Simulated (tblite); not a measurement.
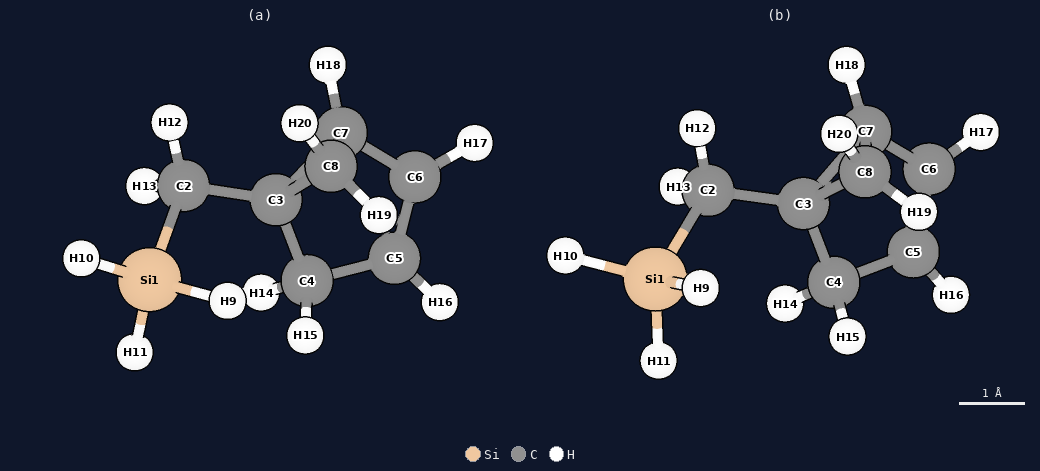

The structure of C7H12Si before (left) and after (right) a relaxation, at one scale.

A ball-and-stick model, seen at a tilt.

Level of theory: GFN2-xTB geometry optimisation, gas phase (tblite 0.8.0). 

### What changed between the two?

Over 93 geometry steps the energy falls by 0.508 eV. The largest move after the best rigid fit is that of H9, 0.90 Å. Largest moves by element: H 0.90 Å, C 0.23 Å, Si 0.22 Å. Among the contacts that change: C3–C7 1.474 → 1.516 Å, C3–C8 1.538 → 1.496 Å, C8–H19 1.116 → 1.080 Å, C2–C3 1.475 → 1.505 Å. Among the angles between lasting bonds that change: C2–C3–C8 111.6° → 120.3°, Si1–C2–C3 104.4° → 112.8°, H10–Si1–H11 116.6° → 109.3°. Among other motions, torsion angles change about Si1–C2 by about 20°.
